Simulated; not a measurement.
## V(110) + 3 layers Cr(110) / 5.0 Å vacuum / V(110): current against voltage

Wanted: I(V), the biased transmission and the potential profile of V(110) + 3 layers Cr(110) / 5.0 Å vacuum / V(110).

Calculated with an electronic-structure code; plane-wave DFT, PBE, PAW files; density and current solved under bias between two reservoirs (Landauer), atoms on ideal sites; PAW set soft_1.

### Step 1. The starting structure

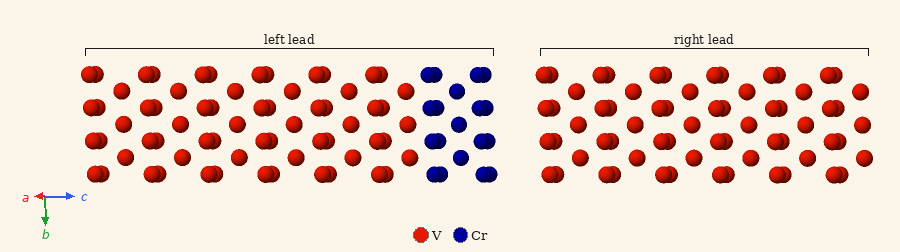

The starting structure, seen from the side, with the c axis across the page (vanadium red, chromium blue). 1×3×1 cells are drawn. Some periodic images of atoms are drawn too.

The cell holds 27 atoms: 24 V and 3 Cr. Cell: a = 2.621 Å, b = 2.621 Å, c = 71.774 Å, α = 90.0°, β = 90.0°, γ = 109.5°. It derives from V and Cr. Regions: left lead, 15 atoms (12 V and 3 Cr); right lead, 12 atoms (12 V). Vacuum lies along c.

### Step 2. The bias sweep

The density is solved on a 8×8 mesh with one point along the slab's normal, since vacuum closes the cell; the transmission takes a finer 18×18 mesh, because tunnelling weighs small parts of the zone. The current is taken at 300 K, and the energy step of 0.036 eV resolves that Fermi function; the density is filled with the wider smearing of 0.1 eV, which the coarser mesh needs. The outer part of each lead acts as a reservoir. Both signs of the bias are run because the two electrodes differ.

File input.yaml:

```yaml
crystal:
  lattice:
    - [1.513, -2.1397051199, 0.0]
    - [1.513, 2.1397051199, 0.0]
    - [0.0, 0.0, 71.7738637686]
  atoms:
    - { symbol: V, position: [0.0, 0.0, 0.097528538] }
    - { symbol: V, position: [0.5, 0.5, 0.1273402969] }
    - { symbol: V, position: [0.0, 0.0, 0.1571520557] }
    - { symbol: V, position: [0.5, 0.5, 0.1869638146] }
    - { symbol: V, position: [0.0, 0.0, 0.2167755735] }
    - { symbol: V, position: [0.5, 0.5, 0.2465873324] }
    - { symbol: V, position: [0.0, 0.0, 0.2763990912] }
    - { symbol: V, position: [0.5, 0.5, 0.3062108501] }
    - { symbol: V, position: [0.0, 0.0, 0.336022609] }
    - { symbol: V, position: [0.5, 0.5, 0.3658343678] }
    - { symbol: V, position: [0.0, 0.0, 0.3956461267] }
    - { symbol: V, position: [0.5, 0.5, 0.4254578856] }
    - { symbol: Cr, position: [0.0, 0.0, 0.4532667866] }
    - { symbol: Cr, position: [0.5, 0.5, 0.4790728298] }
    - { symbol: Cr, position: [0.0, 0.0, 0.504878873] }
    - { symbol: V, position: [0.0, 0.0, 0.5745421144] }
    - { symbol: V, position: [0.5, 0.5, 0.6043538733] }
    - { symbol: V, position: [0.0, 0.0, 0.6341656322] }
    - { symbol: V, position: [0.5, 0.5, 0.663977391] }
    - { symbol: V, position: [0.0, 0.0, 0.6937891499] }
    - { symbol: V, position: [0.5, 0.5, 0.7236009088] }
    - { symbol: V, position: [0.0, 0.0, 0.7534126676] }
    - { symbol: V, position: [0.5, 0.5, 0.7832244265] }
    - { symbol: V, position: [0.0, 0.0, 0.8130361854] }
    - { symbol: V, position: [0.5, 0.5, 0.8428479443] }
    - { symbol: V, position: [0.0, 0.0, 0.8726597031] }
    - { symbol: V, position: [0.5, 0.5, 0.902471462] }
kpoints:
  mp_grid: { grid: [8, 8, 1] }
hamiltonian:
  xc: pbe
  pseudopotentials: { kind: paw, paw: { folder: soft_1 } }
scf:
  occupations: { method: fermi_dirac, width: 0.1 }
  max_iter: 80
output:
  current_voltage:
    leads: [[5, 7], [20, 22]]
    bias: [0.5, -0.5, 1.0, -1.0]
    kmesh: [18, 18]
    de: 0.036
    electrode_ends: [14, 15]
  write_potential: true
  write_density: true
  volumetric_format: npy
  elf: true
```

On the command line:

```console
> dft run input.yaml --threads 4 --pin off --max-ram 15360MiB --backend cpu --events-out ev --progress --plain --runs-dir out
```

Numbers of over 12 decimals in the logs are rounded to 6 here.

The program printed:

```text
Engine: dft, aarch64-unknown-linux-gnu
Pseudopotentials: kind: paw
Pseudopotential: V, paw, valence charge 13, recommended cutoff 420 eV (normal), soft_1/V.paw
Pseudopotential: Cr, paw, valence charge 14, recommended cutoff 420 eV (normal), soft_1/Cr.paw
Functional definition: PBE
  parameter kappa = 0.804
  parameter beta = 0.066725
  exchange = pbe_x(kappa = kappa, mu = beta*pi^2/3)
  correlation = pbe_c(beta = beta)
Crystal: 27 atoms, lattice volume = 464.718 Å³
Basis set: ecut = 420 eV, 9101 PW (Γ)
Bands: 213, of which v1, the nominal top of the filled ones, is band 177 counted from 1 (176 counted from 0)
Symmetry: 4 space group operations
Space group: Cmm2 (ITA 35), of the structure as read, at distance tolerance 7.7e-5 Å
k-points: 21 of 64
Non-local potential: V, projectors of the file, l = 0: 3, l = 1: 2, l = 2: 3, l = 3: 1
Non-local potential: Cr, projectors of the file, l = 0: 3, l = 1: 2, l = 2: 3, l = 3: 1
PAW form: soft (Blöchl's): semilocal exchange-correlation on the pseudo side does not see the compensation charge
PAW one-centre angular grid: V, 590 points (default); XC on 64 Gauss nodes
PAW one-centre angular grid: Cr, 590 points (default); XC on 64 Gauss nodes
Initial wavefunctions: pseudopotential atomic-orbital guess
Functional: x = pbe(κ = 0.804, μ = 0.219515), c = pbe(β = 0.066725)
SCF iter   1: F=—  HF=-80066.004385 eV  |F-HF|=—  |Δ(HF+E_count)|=         —  Δρ=1.98e-1  dr2=8.63e3  ethr=3.10e-3  ⟨swp⟩=8.9  Hψ=19258  notcnv=0
preconditioner: auto → LDOS  [metal: Δε(μ)=0.006 eV  Ē_g=3.546 eV  σ=0.100 eV  W_gap=0.02  n_scr=110 (ndim 8)  ℏωp=20.2 eV  f_vac=0.171  D(μ)=17.31/eV (n_scr^D=102)  β→1.0]
SCF iter   2: F=—  HF=-80262.070623 eV  |F-HF|=—  |Δ(HF+E_count)|=    1.96e2  Δρ=4.98e-1  dr2=3.09e4  ethr=3.10e-3  ⟨swp⟩=24.5  Hψ=83514  notcnv=0  defer=54  recentre
SCF iter   3: F=—  HF=-80033.032173 eV  |F-HF|=—  |Δ(HF+E_count)|=    2.29e2  Δρ=8.53e-2  dr2=2.48e2  ethr=3.10e-3  ⟨swp⟩=26.4  Hψ=46213  notcnv=0  defer=42
SCF iter   4: F=—  HF=-80029.039718 eV  |F-HF|=—  |Δ(HF+E_count)|=    3.99e0  Δρ=5.25e-2  dr2=1.82e2  ethr=3.10e-3  ⟨swp⟩=10.4  Hψ=17854  notcnv=0  defer=82
SCF iter   5: F=—  HF=-80027.920838 eV  |F-HF|=—  |Δ(HF+E_count)|=    1.12e0  Δρ=2.41e-2  dr2=2.96e1  ethr=3.10e-3  ⟨swp⟩=4.4  Hψ=6870  notcnv=0  defer=17
SCF iter   6: F=—  HF=-80027.535367 eV  |F-HF|=—  |Δ(HF+E_count)|=   3.85e-1  Δρ=1.81e-2  dr2=5.55e0  ethr=3.10e-3  ⟨swp⟩=8.1  Hψ=10454  notcnv=0  defer=52
SCF iter   7: F=—  HF=-80027.387177 eV  |F-HF|=—  |Δ(HF+E_count)|=   1.48e-1  Δρ=6.14e-3  dr2=2.20e0  ethr=1.57e-3  ⟨swp⟩=3.8  Hψ=6485  notcnv=0  defer=10
SCF iter   8: F=—  HF=-80027.373690 eV  |F-HF|=—  |Δ(HF+E_count)|=   1.35e-2  Δρ=3.92e-3  dr2=4.25e-1  ethr=6.21e-4  ⟨swp⟩=5.0  Hψ=7082  notcnv=0  defer=20
SCF iter   9: F=—  HF=-80027.361721 eV  |F-HF|=—  |Δ(HF+E_count)|=   1.20e-2  Δρ=9.12e-4  dr2=2.85e-2  ethr=1.20e-4  ⟨swp⟩=3.2  Hψ=6441  notcnv=0  defer=5
SCF iter  10: F=—  HF=-80027.361716 eV  |F-HF|=—  |Δ(HF+E_count)|=   5.20e-6  Δρ=4.45e-4  dr2=2.08e-3  ethr=8.04e-6  ⟨swp⟩=2.6  Hψ=6052  notcnv=0  defer=2
SCF iter  11: F=—  HF=-80027.361845 eV  |F-HF|=—  |Δ(HF+E_count)|=   1.29e-4  Δρ=8.80e-5  dr2=1.18e-4  ethr=5.88e-7  ⟨swp⟩=3.0  Hψ=6864  notcnv=0  defer=3
SCF iter  12: F=—  HF=-80027.361874 eV  |F-HF|=—  |Δ(HF+E_count)|=   2.93e-5  Δρ=5.31e-5  dr2=7.58e-5  ethr=3.34e-8  ⟨swp⟩=3.7  Hψ=7456  notcnv=0  defer=2
SCF iter  13: F=—  HF=-80027.362163 eV  |F-HF|=—  |Δ(HF+E_count)|=   2.89e-4  Δρ=1.76e-5  dr2=7.96e-6  ethr=2.14e-8  ⟨swp⟩=2.1  Hψ=5546  notcnv=0
SCF iter  14: F=—  HF=-80027.362163 eV  |F-HF|=—  |Δ(HF+E_count)|=   5.08e-7  Δρ=8.03e-6  dr2=2.68e-6  ethr=2.25e-9  ⟨swp⟩=2.7  Hψ=6474  notcnv=0
SCF iter  15: F=—  HF=-80027.362163 eV  |F-HF|=—  |Δ(HF+E_count)|=   8.14e-8  Δρ=4.68e-6  dr2=6.49e-7  ethr=7.56e-10  ⟨swp⟩=2.2  Hψ=5917  notcnv=0
SCF iter  16: F=-80027.362163 eV  HF=-80027.362163 eV  |F-HF|=8.03e-8  |Δ(HF+E_count)|=   1.38e-8  Δρ=1.76e-6  dr2=8.84e-8  ethr=2.82e-11  ⟨swp⟩=26.8  Hψ=27163  notcnv=0
SCF 1 converged in 16 iterations: F = -80027.362163 eV  dr2 = 8.84e-8
  greatest PAW one-centre occupation: 1.000 electrons in one spin orbital (limit 2), on the Cr atom at site 13 (counted from 0), in its partial waves of l = 0
bias +0 V, iteration  1: dr2 1.87e-1 eV, mean Fermi level 12.0533 eV
bias +0 V, iteration  2: dr2 1.53e-3 eV, mean Fermi level 12.0545 eV
bias +0 V, iteration  3: dr2 7.95e-4 eV, mean Fermi level 12.0529 eV
bias +0 V, iteration  4: dr2 1.54e-4 eV, mean Fermi level 12.0538 eV
bias +0 V, iteration  5: dr2 3.55e-5 eV, mean Fermi level 12.0540 eV
bias +0 V, iteration  6: dr2 3.25e-6 eV, mean Fermi level 12.0541 eV
bias +0 V, iteration  7: dr2 6.18e-8 eV, mean Fermi level 12.0541 eV
bias +0.5 V, iteration  1: dr2 2.97e3 eV, mean Fermi level 12.0719 eV
bias +0.5 V, iteration  2: dr2 6.14e2 eV, mean Fermi level 12.0479 eV
bias +0.5 V, iteration  3: dr2 2.84e1 eV, mean Fermi level 12.0368 eV
bias +0.5 V, iteration  4: dr2 3.82e-2 eV, mean Fermi level 12.0382 eV
bias +0.5 V, iteration  5: dr2 5.22e-3 eV, mean Fermi level 12.0376 eV
bias +0.5 V, iteration  6: dr2 7.76e-4 eV, mean Fermi level 12.0377 eV
bias +0.5 V, iteration  7: dr2 9.78e-4 eV, mean Fermi level 12.0376 eV
bias +0.5 V, iteration  8: dr2 5.69e-5 eV, mean Fermi level 12.0375 eV
bias +0.5 V, iteration  9: dr2 6.20e-6 eV, mean Fermi level 12.0374 eV
bias +0.5 V, iteration 10: dr2 3.03e-7 eV, mean Fermi level 12.0374 eV
bias +0.5 V, iteration 11: dr2 2.05e-7 eV, mean Fermi level 12.0374 eV
bias +0.5 V, iteration 12: dr2 1.94e-8 eV, mean Fermi level 12.0374 eV
bias -0.5 V, iteration  1: dr2 1.73e-1 eV, mean Fermi level 12.0712 eV
bias -0.5 V, iteration  2: dr2 7.59e-2 eV, mean Fermi level 12.0723 eV
bias -0.5 V, iteration  3: dr2 1.15e-2 eV, mean Fermi level 12.0708 eV
bias -0.5 V, iteration  4: dr2 8.07e-4 eV, mean Fermi level 12.0716 eV
bias -0.5 V, iteration  5: dr2 2.68e-4 eV, mean Fermi level 12.0715 eV
bias -0.5 V, iteration  6: dr2 7.65e-5 eV, mean Fermi level 12.0716 eV
bias -0.5 V, iteration  7: dr2 1.02e-5 eV, mean Fermi level 12.0716 eV
bias -0.5 V, iteration  8: dr2 8.61e-7 eV, mean Fermi level 12.0716 eV
bias -0.5 V, iteration  9: dr2 1.25e-7 eV, mean Fermi level 12.0716 eV
bias -0.5 V, iteration 10: dr2 1.63e-8 eV, mean Fermi level 12.0716 eV
bias +1 V, iteration  1: dr2 2.13e0 eV, mean Fermi level 12.0167 eV
bias +1 V, iteration  2: dr2 1.41e0 eV, mean Fermi level 12.0195 eV
bias +1 V, iteration  3: dr2 1.47e-1 eV, mean Fermi level 12.0179 eV
bias +1 V, iteration  4: dr2 4.92e-2 eV, mean Fermi level 12.0184 eV
bias +1 V, iteration  5: dr2 8.70e-3 eV, mean Fermi level 12.0173 eV
bias +1 V, iteration  6: dr2 1.24e-3 eV, mean Fermi level 12.0176 eV
bias +1 V, iteration  7: dr2 4.60e-5 eV, mean Fermi level 12.0176 eV
bias +1 V, iteration  8: dr2 2.01e-5 eV, mean Fermi level 12.0176 eV
bias +1 V, iteration  9: dr2 5.67e-6 eV, mean Fermi level 12.0176 eV
bias +1 V, iteration 10: dr2 3.60e-7 eV, mean Fermi level 12.0176 eV
bias +1 V, iteration 11: dr2 9.93e-8 eV, mean Fermi level 12.0176 eV
bias -1 V, iteration  1: dr2 6.46e0 eV, mean Fermi level 12.0892 eV
bias -1 V, iteration  2: dr2 2.36e0 eV, mean Fermi level 12.0926 eV
bias -1 V, iteration  3: dr2 6.22e-1 eV, mean Fermi level 12.0906 eV
bias -1 V, iteration  4: dr2 2.64e-1 eV, mean Fermi level 12.0919 eV
bias -1 V, iteration  5: dr2 1.88e-2 eV, mean Fermi level 12.0901 eV
bias -1 V, iteration  6: dr2 2.73e-3 eV, mean Fermi level 12.0902 eV
bias -1 V, iteration  7: dr2 1.30e-3 eV, mean Fermi level 12.0906 eV
bias -1 V, iteration  8: dr2 1.16e-4 eV, mean Fermi level 12.0905 eV
bias -1 V, iteration  9: dr2 9.64e-6 eV, mean Fermi level 12.0905 eV
bias -1 V, iteration 10: dr2 1.60e-6 eV, mean Fermi level 12.0905 eV
bias -1 V, iteration 11: dr2 2.46e-7 eV, mean Fermi level 12.0905 eV
bias -1 V, iteration 12: dr2 4.81e-8 eV, mean Fermi level 12.0905 eV
transmission: 381 of 3731 steps passed
transmission: 750 of 3731 steps passed
[...]
transmission: 3731 of 3731 steps passed
WARN: The output density's exchange-correlation potential varies sharply where the density is thin. Do not read a vacuum level from v_tot or v_xc, or from such a field of the output density. On a cell that repeats whose density bears no net charge and no dipole along the vacuum's axis use v_es (v_loc + v_h of the components); under efield.dipole_correction with no amplitude use v_es + v_field, which holds any externa [...]
SCF converged after 16 iterations
Free energy (F): -80027.362163 eV
Harris-Foulkes:  -80027.362163 eV  (|F-HF|=8.03e-8)
Internal energy: -80025.904502 eV  (E = F + TS)
E sigma→0 (E₀):  -80026.633332 eV
Entropy (-TS):   -1.457661 eV (-53.987 meV/atom)
Fermi energy:    12.050432 eV
--- Per-component energies (eV) ---
  E_band       = -5611.321539
  E_kinetic    = 7979.180084
  E_local      = -548599.170853  (includes V_loc(G=0)·N_el)
  E_nonlocal   = 2081.851289
  E_hartree    = 271370.668793
  E_xc         = -3099.161648
  E_vxc        = -3922.450353  (∫ρ·V_xc dr)
  E_paw        = -30660.571805  (= ΣΔE_a)
  E_vpaw       = -5892.189890  (= ΣTr[D̂ρ^β])
  E_aug_tail   = 0.026326  (compensation charges beyond the density's cutoff)
  E_ewald      = 220901.273312
  E_smearing   = -1.457661  (= −TS)
  E_closure    = -0.000000  (closes the sum)
  Σ components = -80027.362163   (vs F -80027.362163, Δ=0.00e0)
--- Band table (eV; the first three rows and the last of 21) ---
  k-point 0: bands = [... 173 lower, 12.3036, 12.3146, 12.3318, 12.3423, 12.3457, 12.3508, 12.4052, 12.4063, ... 32 higher]
  k-point 1: bands = [... 173 lower, 12.0910, 12.0980, 12.1229, 12.1778, 12.1827, 12.1985, 12.2316, 12.2414, ... 32 higher]
  k-point 2: bands = [... 173 lower, 11.6901, 11.6984, 11.7287, 11.7386, 11.7918, 11.8047, 11.8433, 11.8460, ... 32 higher]
  k-point 20: bands = [... 173 lower, 12.9954, 13.0514, 13.0538, 13.0551, 13.3137, 13.3997, 13.4804, 13.4923, ... 32 higher]
--- Current–voltage curve ---
  leads      : [5, 7] from 7.00 to 30.54 and [20, 22] from 41.24 to 64.77 Å, reservoirs outside 21.98 and 49.80
  electrodes : end at 36.24 and 41.24 Å
  density    : 436 bands, filled at a thermal energy of 1.000e-1 eV; current at 300 K
  bias (V)   current (A)   every other point   every other energy   edges, levels   drop (V)   electrons moved   misfit (meV)   iterations
        +0      0.0000e0            0.0000e0             0.0000e0        0.0000e0     +0.000            0.00e0           32.8   7
      +0.5     3.1868e-6           2.8403e-6            3.1834e-6       1.5450e-7     +0.465           4.79e-3           37.9   12
      -0.5    -2.7632e-6          -2.8558e-6           -2.7312e-6       2.9735e-7     -0.467          -2.76e-3           33.7   10
        +1     4.4549e-6           4.6244e-6            4.4422e-6       5.9812e-8     +0.936           5.03e-3           52.7   11
        -1    -2.9979e-6          -2.7547e-6           -3.0017e-6       7.7327e-8     -0.961          -3.10e-3           55.5   12
  At 0 V the conductance is 1.0279e-5 S, 1.5875e14 S/m².
```

Elapsed: 54 min, on 4 threads of Arm Neoverse V1, shared host; peak memory 7.2 GiB.

This run has no spin polarisation, although Cr and V can carry a moment.

Numbers from this step:

```
free energy                               : -80027.3622 eV
energy at zero smearing                   : -80026.6333 eV
Fermi energy                              : 12.05 eV
conductance at 0 V                        : 1.59e14 S/m²
conductance at 0 V per cell               : 0.1327 G₀
current at 0.5 V                          : 3.19e-6 A
voltage drop at 0.5 V                     : 0.4648 V
current at -0.5 V                         : -2.76e-6 A
voltage drop at -0.5 V                    : -0.4672 V
current at 1 V                            : 4.45e-6 A
voltage drop at 1 V                       : 0.9356 V
current at -1 V                           : -3.00e-6 A
voltage drop at -1 V                      : -0.9608 V
cell area                                 : 6.475 Å²
I/V at the lowest positive bias, per cell : 0.08226 G₀
```

Cell area 6.475 Å². The current through one cell, I by bias:

| bias (V) | current through one cell, I (μA) |
| --- | --- |
| -1.000 | -3.00 |
| -0.500 | -2.76 |
| 0.000 | 0 |
| 0.500 | 3.19 |
| 1.000 | 4.45 |

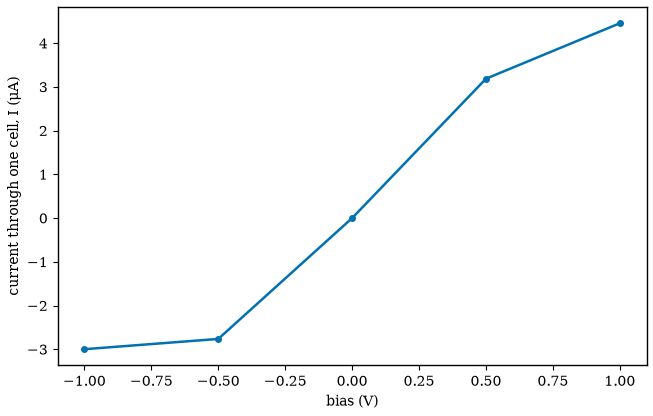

Current through one cell, I against bias.

Curves for up to five of the biases; the window between the two Fermi levels is ±V/2. Table of transmission per spin, zone mean by energy, zero at the mean Fermi level; read off at these points:

```
energy (eV)     0 V   0.5 V  -0.5 V     1 V    -1 V
      -0.60       -       -       -  0.0804  0.0450
      -0.43       -   0.151  0.0545  0.0887  0.0562
      -0.40       -   0.131  0.0483  0.0883  0.0488
      -0.32       -   0.118  0.0728   0.113  0.0407
      -0.29       -   0.150  0.0735  0.0928  0.0452
      -0.20   0.122   0.102  0.0876  0.0564  0.0447
      -0.04   0.128  0.0661  0.0920  0.0585  0.0228
       0.00   0.142  0.0614  0.0746  0.0444  0.0253
       0.20  0.0920  0.0790  0.0468  0.0241  0.0303
       0.40       -  0.0475  0.0531  0.0625  0.0534
       0.60       -       -       -  0.0712  0.0717
```

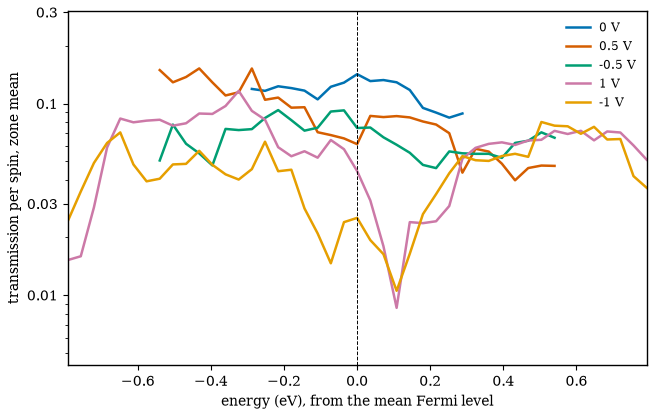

Transmission per spin, zone mean against energy.

Open channels of the leads at 0 V, zone mean against energy, zero at the Fermi level:

```
energy (eV)  channels left  channels right
     -0.288           1.84            1.84
     -0.252           2.01            1.98
     -0.216           2.00            2.00
     -0.180           1.96            1.95
     -0.144           1.91            1.91
     -0.108           1.92            1.92
     -0.072           1.78            1.78
     -0.036           1.73            1.73
      0.000           1.70            1.70
      0.036           1.67            1.65
      0.072           1.61            1.61
      0.108           1.55            1.55
      0.144           1.43            1.43
      0.180           1.34            1.34
      0.216           1.30            1.29
      0.252           1.14            1.14
      0.288           1.09            1.09
```

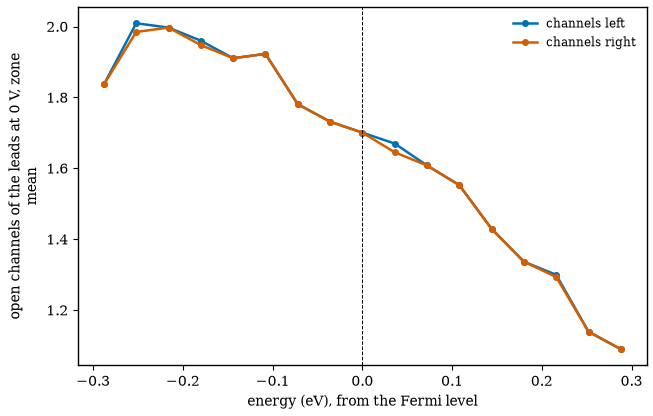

Open channels of the leads at 0 V, zone mean against energy.

The Hartree potential energy less that at 0 V, planar mean (0.5 V) oscillates, so the rows of the table below give means over windows of 10 Å about each position, cut where the curve ends. Its maxima inside the range that stand out by 2 % of the span (Å: eV): 6.0: 0.238, 24.1: 0.222, 36.7: 0.190, 42.1: -0.212, 44.5: -0.236, 48.7: -0.237, 50.8: -0.241, 53.2: -0.248. Its minima: 22.9: 0.211, 36.1: 0.177, 41.2: -0.248, 43.6: -0.252, 47.6: -0.257, 49.9: -0.254, 52.0: -0.261, 65.9: -0.272.

The Hartree potential energy less that at 0 V, planar mean by z; means over each step:

| z (Å) | 0.5 V (eV) | -0.5 V (eV) | 1 V (eV) | -1 V (eV) |
| --- | --- | --- | --- | --- |
| 0 | 0.108 | -0.110 | 0.215 | -0.217 |
| 10 | 0.233 | -0.232 | 0.463 | -0.464 |
| 20 | 0.221 | -0.223 | 0.441 | -0.457 |
| 30 | 0.202 | -0.199 | 0.388 | -0.401 |
| 40 | -0.0756 | 0.0757 | -0.117 | 0.148 |
| 50 | -0.250 | 0.249 | -0.507 | 0.508 |
| 60 | -0.265 | 0.266 | -0.534 | 0.535 |
| 70 | -0.180 | 0.179 | -0.362 | 0.361 |

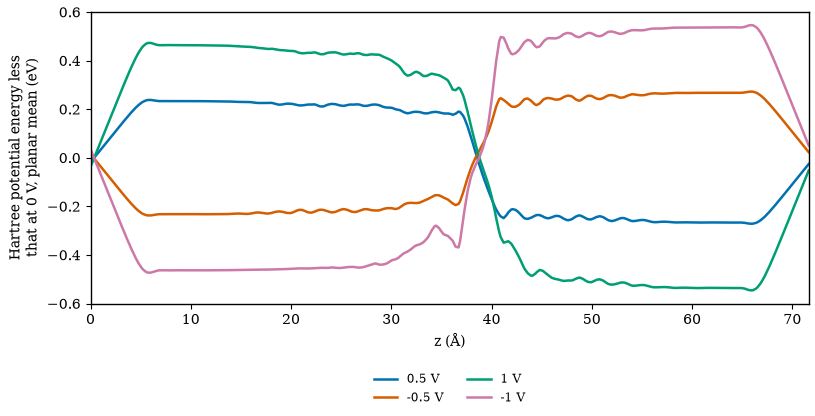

Hartree potential energy less that at 0 V, planar mean, plotted against z.

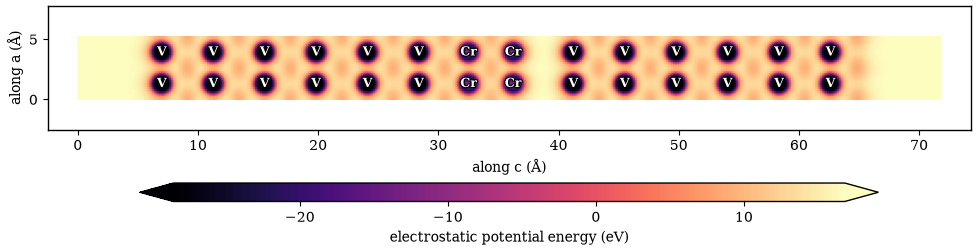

Electrostatic potential energy in the ca plane at fractional y = 0.000, with atoms of V and Cr within 0.2 Å of it. With pseudopotentials it is smooth inside the atoms' cores, unlike the true potential. The map starts off the cell's origin, so that atoms lie inside it.

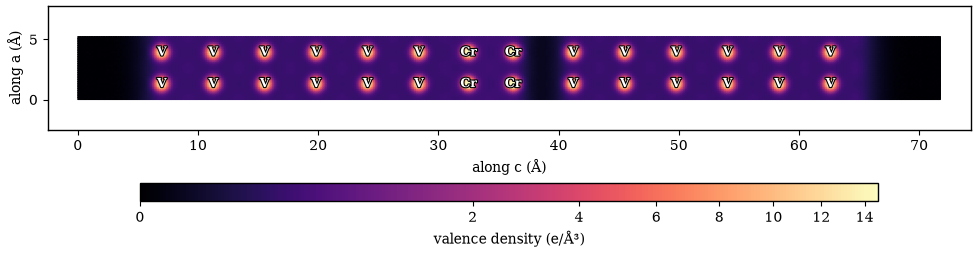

Valence density in the ca plane at fractional y = 0.000, with atoms of V and Cr within 0.2 Å of it. It is the smooth field of the valence electrons, not physical close to the nuclei. The map starts off the cell's origin, so that atoms lie inside it. The colour scale is stretched toward low values.

(Part 1 of 2 ends here.)

[Logs are printed without paths, hosts, clocks, repeated set-up lines and the standing remarks that a program may print on its own settings, such as how far it seeks lower states.]

[Hosts, paths, dates, database ids (printed as entryN), source tags and the programs' standing remarks are cut or masked in the printed files.]
